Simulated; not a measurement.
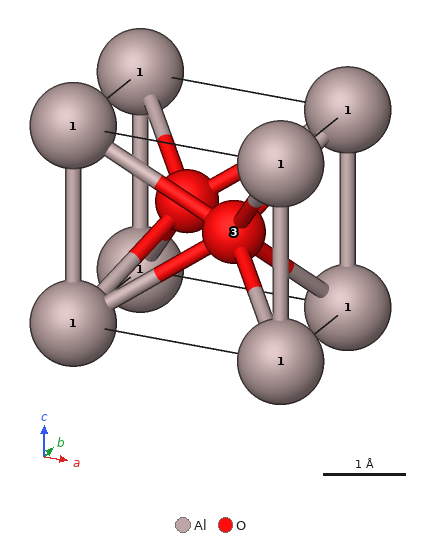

Fig. 1: The input geometry (ball-and-stick view of the cell of the calculation, seen slightly off an axis; atoms are numbered from 1 in the order of the input).

## AlO$_{2}$: geometry relaxation (part 1 of 2)

AlO$_{2}$ (3 atoms in the cell), computed with DFT PBE, scalar-relativistic, plane waves, PAW, no spin polarisation.

The structure was made by swapping elements on the sites of another compound; it need not be a known phase. It belongs to a series of runs on one base structure; here: TbCd2 type (P6/mmm, No. 191). Figures and captions count atoms from 1; the log counts them from 0 in places.

Input file
```yaml
crystal:
  lattice:
    - [3.4960568657, 0.0, 0.0]
    - [-1.7480284329, 3.0276740588, 0.0]
    - [0.0, 0.0, 2.4590012418]
  atoms:
    - { symbol: Al, position: [0.0, 0.0, 0.0] }
    - { symbol: O, position: [0.3333333333, 0.6666666667, 0.5] }
    - { symbol: O, position: [0.6666666667, 0.3333333333, 0.5] }
basis:
  ecutwfc: 420
kpoints:
  mp_grid: { grid: [6, 6, 8] }
hamiltonian:
  xc: pbe
scf:
  occupations: { method: gaussian, width: 0.1 }
  lower_state_search: "off"
output:
  forces: true
  stress: true
  eigenvalues: true
relax:
  adjacent_minimum: "off"
  f_tol: 0.04
  max_steps: 70
  cell: { stress_tol: 0.4 }
```

Run as:
```bash
dft run input.yaml --threads 1 --pin off --max-ram 2560MiB --backend cpu --events-out ev --progress --plain --runs-dir out
```

Output
```
Engine: dft, x86_64-unknown-linux-gnu
Pseudopotentials: kind: paw
Pseudopotential: Al, paw, valence charge 3, recommended cutoff 420 eV (normal), Al.paw
Pseudopotential: O, paw, valence charge 6, recommended cutoff 420 eV (normal), O.paw
Functional definition: PBE
  parameter kappa = 0.804
  parameter beta = 0.06672455060314922
  exchange = pbe_x(kappa = kappa, mu = beta*pi^2/3)
  correlation = pbe_c(beta = beta)
Crystal: 3 atoms, lattice volume = 26.028 Å³
Basis set: ecut = 420 eV, 495 PW (Γ), exchange–correlation on 48×48×36 points (8 copies of the dense FFT grid, shifted against one another)
Bands: 12, of which v1, the nominal top of the filled ones, is band 8 counted from 1 (7 counted from 0)
Symmetry: 24 space group operations
Space group: P6/mmm (ITA 191), of the structure as read, at distance tolerance 3.0e-5 Å
k-points: 35 of 288
Non-local potential: Al, projectors of the file, l = 0: 2, l = 1: 2, l = 2: 1
Non-local potential: O, projectors of the file, l = 0: 2, l = 1: 2, l = 2: 1
PAW form: soft (Blöchl's): semilocal exchange-correlation on the pseudo side does not see the compensation charge
PAW one-centre angular grid: Al, 110 points (default); XC on 64 Gauss nodes
PAW one-centre angular grid: O, 110 points (default); XC on 64 Gauss nodes
Initial density: superposition of atomic densities (neutral atoms: chi_scale 0, normalization atom), corrected by the library's trained network
Initial wavefunctions: pseudopotential atomic-orbital guess
Functional: x = pbe(κ = 0.804, μ = 0.2195149727645171), c = pbe(β = 0.06672455060314922)
SCF iter   1: F=—  HF=-1667.621797 eV  |F-HF|=—  |Δ(HF+E_count)|=         —  Δρ=5.97e-3  dr2=1.30e-2  ethr=1.77e-3  ⟨swp⟩=5.1  Hψ=2325  notcnv=0
preconditioner: auto → none  [metal: Δε(μ)=0.046 eV  Ē_g=13.991 eV  σ=0.100 eV  W_gap=0.25  n_scr=6 (ndim 8)  ℏωp=28.2 eV  f_vac=0.000  D(μ)=1.22/eV (n_scr^D=8)  sad-step TF]
SCF iter   2: F=—  HF=-1667.619950 eV  |F-HF|=—  |Δ(HF+E_count)|=   1.85e-3  Δρ=3.95e-3  dr2=6.04e-3  ethr=8.64e-5  ⟨swp⟩=1.0  Hψ=700  notcnv=0
SCF iter   3: F=—  HF=-1667.618501 eV  |F-HF|=—  |Δ(HF+E_count)|=   1.45e-3  Δρ=4.30e-4  dr2=7.71e-5  ethr=4.02e-5  ⟨swp⟩=1.8  Hψ=518  notcnv=0
SCF iter   4: F=—  HF=-1667.618322 eV  |F-HF|=—  |Δ(HF+E_count)|=   1.79e-4  Δρ=1.20e-4  dr2=6.52e-6  ethr=5.14e-7  ⟨swp⟩=2.5  Hψ=624  notcnv=0
SCF iter   5: F=—  HF=-1667.618320 eV  |F-HF|=—  |Δ(HF+E_count)|=   1.86e-6  Δρ=3.65e-5  dr2=5.58e-7  ethr=4.35e-8  ⟨swp⟩=1.0  Hψ=411  notcnv=0
SCF iter   6: F=-1667.618320 eV  HF=-1667.618320 eV  |F-HF|=1.54e-9  |Δ(HF+E_count)|=   1.64e-7  Δρ=3.37e-6  dr2=2.58e-9  ethr=6.67e-10  ⟨swp⟩=5.4  Hψ=1698  notcnv=0
SCF 1 converged in 6 iterations: F = -1667.618320 eV  dr2 = 2.58e-9
  greatest PAW one-centre occupation: 0.893 electrons in one spin orbital (limit 2), on the O atom at site 2 (counted from 0), in its partial waves of l = 0
relax step   1: F+E_penalty+E_count = -1667.61832002 eV  Δ(F+E_penalty+E_count) = +0.000e0 eV  max|allowed force component| = 2.097e-16 eV/Å  Δτ_max = 0.0000 Å  P = +8.355 GPa  Ω = 26.028 Å³  (6 SCF iters, dr2 threshold 1.00e-7 eV, accepted)
Crystal: 3 atoms, lattice volume = 26.626 Å³
Basis set: ecut = 420 eV, 513 PW (Γ), exchange–correlation on 48×48×36 points (8 copies of the dense FFT grid, shifted against one another)
Initial density: handed on by an earlier stage of this run
Initial wavefunctions: those handed on with the density
iter 1 solved again at ethr=1.04e-4 eV; its pass at ethr=3.10e-3 eV (dr2=1.56e-2 eV) is discarded
SCF iter   1: F=—  HF=-1667.798125 eV  |F-HF|=—  |Δ(HF+E_count)|=         —  Δρ=8.87e-3  dr2=1.61e-2  ethr=1.04e-4  ⟨swp⟩=1.0  Hψ=3020  notcnv=0
preconditioner: auto → none  [metal: Δε(μ)=0.030 eV  Ē_g=13.811 eV  σ=0.100 eV  W_gap=0.17  n_scr=8 (ndim 8)  ℏωp=27.9 eV  f_vac=0.000  D(μ)=1.07/eV (n_scr^D=8)]
SCF iter   2: F=—  HF=-1667.794600 eV  |F-HF|=—  |Δ(HF+E_count)|=   3.53e-3  Δρ=2.79e-3  dr2=1.33e-3  ethr=1.04e-4  ⟨swp⟩=1.1  Hψ=435  notcnv=0
SCF iter   3: F=—  HF=-1667.794383 eV  |F-HF|=—  |Δ(HF+E_count)|=   2.17e-4  Δρ=4.25e-4  dr2=1.37e-5  ethr=8.87e-6  ⟨swp⟩=2.1  Hψ=544  notcnv=0
SCF iter   4: F=—  HF=-1667.794170 eV  |F-HF|=—  |Δ(HF+E_count)|=   2.13e-4  Δρ=3.53e-5  dr2=1.86e-7  ethr=2.00e-9  ⟨swp⟩=3.7  Hψ=2181  notcnv=0
iter 5 did not close the SCF: its close was put off for the readings that it lacked (scf_convergence_deferred on its scf_iter line)
SCF iter   5: F=-1667.794170 eV  HF=-1667.794170 eV  |F-HF|=4.57e-10  |Δ(HF+E_count)|=   2.44e-8  Δρ=2.32e-6  dr2=6.20e-10  ethr=1.24e-9  ⟨swp⟩=2.1  Hψ=632  notcnv=0
SCF iter   6: F=-1667.794170 eV  HF=-1667.794170 eV  |F-HF|=9.55e-12  |Δ(HF+E_count)|=  5.80e-10  Δρ=2.71e-7  dr2=1.93e-11  ethr=4.13e-12  ⟨swp⟩=1.0  Hψ=1244  notcnv=0
SCF 2 converged in 6 iterations: F = -1667.794170 eV  dr2 = 1.93e-11
relax step   2: F+E_penalty+E_count = -1667.79417012 eV  Δ(F+E_penalty+E_count) = -1.759e-1 eV  max|allowed force component| = 4.934e-16 eV/Å  Δτ_max = 0.0000 Å  P = +4.401 GPa  Ω = 26.626 Å³  energy of the carried Pulay correction = -5.307e-3 eV  (6 SCF iters, dr2 threshold 3.00e-7 eV, accepted)
Crystal: 3 atoms, lattice volume = 26.955 Å³
Basis set: ecut = 420 eV, 543 PW (Γ), exchange–correlation on 48×48×36 points (8 copies of the dense FFT grid, shifted against one another)
iter 1 solved again at ethr=2.00e-6 eV; its pass at ethr=3.10e-3 eV (dr2=3.00e-4 eV) is discarded
SCF iter   1: F=—  HF=-1667.800141 eV  |F-HF|=—  |Δ(HF+E_count)|=         —  Δρ=1.53e-3  dr2=3.06e-4  ethr=2.00e-6  ⟨swp⟩=2.0  Hψ=2730  notcnv=0
preconditioner: auto → none  [metal: Δε(μ)=0.081 eV  Ē_g=13.644 eV  σ=0.100 eV  W_gap=0.40  n_scr=8 (ndim 8)  ℏωp=27.7 eV  f_vac=0.000  D(μ)=1.04/eV (n_scr^D=8)]
SCF iter   2: F=—  HF=-1667.800060 eV  |F-HF|=—  |Δ(HF+E_count)|=   8.00e-5  Δρ=6.24e-4  dr2=4.91e-5  ethr=2.00e-6  ⟨swp⟩=2.0  Hψ=613  notcnv=0
SCF iter   3: F=—  HF=-1667.799817 eV  |F-HF|=—  |Δ(HF+E_count)|=   2.43e-4  Δρ=5.74e-5  dr2=7.60e-7  ethr=3.27e-7  ⟨swp⟩=2.4  Hψ=696  notcnv=0
iter 4 did not close the SCF: its close was put off for the readings that it lacked (scf_convergence_deferred on its scf_iter line)
SCF iter   4: F=-1667.799817 eV  HF=-1667.799817 eV  |F-HF|=1.43e-9  |Δ(HF+E_count)|=   2.35e-8  Δρ=8.44e-6  dr2=8.77e-9  ethr=5.06e-9  ⟨swp⟩=2.0  Hψ=659  notcnv=0
iter 5 did not close the SCF: its close was put off for the readings that it lacked (scf_convergence_deferred on its scf_iter line)
SCF iter   5: F=-1667.799817 eV  HF=-1667.799817 eV  |F-HF|=4.57e-11  |Δ(HF+E_count)|=   3.15e-9  Δρ=6.96e-7  dr2=3.31e-11  ethr=5.85e-11  ⟨swp⟩=2.1  Hψ=689  notcnv=0
SCF iter   6: F=-1667.799817 eV  HF=-1667.799817 eV  |F-HF|=4.55e-13  |Δ(HF+E_count)|=  5.16e-11  Δρ=3.07e-8  dr2=1.98e-13  ethr=1.00e-12  ⟨swp⟩=1.0  Hψ=980  notcnv=0
SCF 3 converged in 6 iterations: F = -1667.799817 eV  dr2 = 1.98e-13
relax step   3: F+E_penalty+E_count = -1667.79981710 eV  Δ(F+E_penalty+E_count) = -5.647e-3 eV  max|allowed force component| = 2.837e-16 eV/Å  Δτ_max = 0.0000 Å  P = +2.162 GPa  Ω = 26.955 Å³  energy of the carried Pulay correction = -7.387e-3 eV  (6 SCF iters, dr2 threshold 3.00e-7 eV, accepted)
Crystal: 3 atoms, lattice volume = 27.261 Å³
Basis set: ecut = 420 eV, 555 PW (Γ), exchange–correlation on 48×48×36 points (8 copies of the dense FFT grid, shifted against one another)
iter 1 solved again at ethr=5.61e-6 eV; its pass at ethr=3.10e-3 eV (dr2=8.42e-4 eV) is discarded
SCF iter   1: F=—  HF=-1667.800621 eV  |F-HF|=—  |Δ(HF+E_count)|=         —  Δρ=1.89e-3  dr2=8.16e-4  ethr=5.61e-6  ⟨swp⟩=1.0  Hψ=2502  notcnv=0
preconditioner: auto → none  [metal: Δε(μ)=0.080 eV  Ē_g=13.532 eV  σ=0.100 eV  W_gap=0.40  n_scr=8 (ndim 8)  ℏωp=27.5 eV  f_vac=0.000  D(μ)=1.07/eV (n_scr^D=8)]
SCF iter   2: F=—  HF=-1667.800431 eV  |F-HF|=—  |Δ(HF+E_count)|=   1.89e-4  Δρ=5.86e-4  dr2=8.89e-5  ethr=5.44e-6  ⟨swp⟩=2.0  Hψ=583  notcnv=0
SCF iter   3: F=—  HF=-1667.800186 eV  |F-HF|=—  |Δ(HF+E_count)|=   2.46e-4  Δρ=9.82e-5  dr2=1.91e-6  ethr=5.93e-7  ⟨swp⟩=2.5  Hψ=682  notcnv=0
iter 4 did not close the SCF: its close was put off for the readings that it lacked (scf_convergence_deferred on its scf_iter line)
SCF iter   4: F=-1667.800186 eV  HF=-1667.800186 eV  |F-HF|=4.44e-10  |Δ(HF+E_count)|=  9.00e-11  Δρ=3.06e-6  dr2=7.85e-10  ethr=1.27e-8  ⟨swp⟩=2.0  Hψ=669  notcnv=0
iter 5 did not close the SCF: its close was put off for the readings that it lacked (scf_convergence_deferred on its scf_iter line)
SCF iter   5: F=-1667.800186 eV  HF=-1667.800186 eV  |F-HF|=2.30e-11  |Δ(HF+E_count)|=  4.85e-10  Δρ=4.65e-7  dr2=2.06e-11  ethr=5.24e-12  ⟨swp⟩=2.5  Hψ=675  notcnv=0
SCF iter   6: F=-1667.800186 eV  HF=-1667.800186 eV  |F-HF|=2.27e-13  |Δ(HF+E_count)|=  2.43e-11  Δρ=4.22e-8  dr2=2.78e-13  ethr=1.00e-12  ⟨swp⟩=1.0  Hψ=980  notcnv=0
SCF 4 converged in 6 iterations: F = -1667.800186 eV  dr2 = 2.78e-13
relax step   4: F+E_penalty+E_count = -1667.80018593 eV  Δ(F+E_penalty+E_count) = -3.688e-4 eV  max|allowed force component| = 9.869e-17 eV/Å  Δτ_max = 0.0000 Å  P = +0.020 GPa  Ω = 27.261 Å³  energy of the carried Pulay correction = -9.095e-3 eV  (6 SCF iters, dr2 threshold 3.00e-7 eV, accepted)
Initial wavefunctions: pseudopotential atomic-orbital guess (no wavefunctions were taken with the density)
iter 1 solved again at ethr=4.67e-7 eV; its pass at ethr=3.10e-3 eV (dr2=7.01e-5 eV) is discarded
SCF iter   1: F=—  HF=-1667.818244 eV  |F-HF|=—  |Δ(HF+E_count)|=         —  Δρ=1.12e-3  dr2=4.99e-5  ethr=4.67e-7  ⟨swp⟩=2.0  Hψ=3229  notcnv=0
preconditioner: auto → none  [metal: Δε(μ)=0.079 eV  Ē_g=13.542 eV  σ=0.100 eV  W_gap=0.39  n_scr=8 (ndim 8)  ℏωp=27.5 eV  f_vac=0.000  D(μ)=1.06/eV (n_scr^D=8)]
SCF iter   2: F=—  HF=-1667.818120 eV  |F-HF|=—  |Δ(HF+E_count)|=   1.24e-4  Δρ=5.13e-4  dr2=8.55e-6  ethr=3.33e-7  ⟨swp⟩=2.1  Hψ=694  notcnv=0
SCF iter   3: F=—  HF=-1667.818151 eV  |F-HF|=—  |Δ(HF+E_count)|=   3.07e-5  Δρ=6.23e-5  dr2=1.15e-7  ethr=5.70e-8  ⟨swp⟩=2.7  Hψ=733  notcnv=0
SCF iter   4: F=—  HF=-1667.818151 eV  |F-HF|=—  |Δ(HF+E_count)|=   5.39e-7  Δρ=5.51e-6  dr2=2.49e-9  ethr=7.69e-10  ⟨swp⟩=2.0  Hψ=655  notcnv=0
iter 5 did not close the SCF: its close was put off for the readings that it lacked (scf_convergence_deferred on its scf_iter line)
SCF iter   5: F=-1667.818151 eV  HF=-1667.818151 eV  |F-HF|=3.18e-12  |Δ(HF+E_count)|=   5.45e-9  Δρ=4.20e-7  dr2=4.07e-11  ethr=1.66e-11  ⟨swp⟩=2.3  Hψ=708  notcnv=0
SCF iter   6: F=-1667.818151 eV  HF=-1667.818151 eV  |F-HF|=0.00e0  |Δ(HF+E_count)|=  1.50e-11  Δρ=3.48e-8  dr2=1.98e-13  ethr=1.00e-12  ⟨swp⟩=2.0  Hψ=1143  notcnv=0
SCF 5 converged in 6 iterations: F = -1667.818151 eV  dr2 = 1.98e-13
relax step   5: F+E_penalty+E_count = -1667.81815144 eV  Δ(F+E_penalty+E_count) = -1.797e-2 eV  max|allowed force component| = 2.467e-16 eV/Å  Δτ_max = 0.0000 Å  P = +0.969 GPa  Ω = 27.261 Å³  stress off target by 2.14e0 GPa  SCF on the basis re-selected at this cell (its energy is not comparable with the rows above)  (6 SCF iters)
basis re-selected at this cell: Δ(F+E_penalty+E_count) = -1.797e-2 eV, ΔP = +0.950 GPa vs the last step (what re-selecting the basis moved, of the pressure what is left beyond the Pulay correction that the steps carried, after the strain that the cell walked since its last selection, with what the two solves' SCF thresholds leave and, on support functions, any second-order correction that the steps lacked; it is no measure of the basis error at this ecutwfc). This SCF's stress stands 2.14e0 GPa from its target on what of the cell is left free (relax.cell.stress_tol is 4.00e-1 GPa) and its largest allowed force component is 2.47e-16 eV/Å (relax.f_tol is 4.00e-2 eV/Å): not within both, so this SCF does not close the relaxation
Crystal: 3 atoms, lattice volume = 27.413 Å³
iter 1 solved again at ethr=4.01e-7 eV; its pass at ethr=3.10e-3 eV (dr2=6.02e-5 eV) is discarded
```

Time and hardware: the PBE cell relaxation behind this (3 atoms in its input) took 3.3 s (wall time) on one thread of Intel Xeon 6975P-C (Granite Rapids), with a peak memory of 0.33 GiB. The host was shared, so the time is rough. The program was a development build.
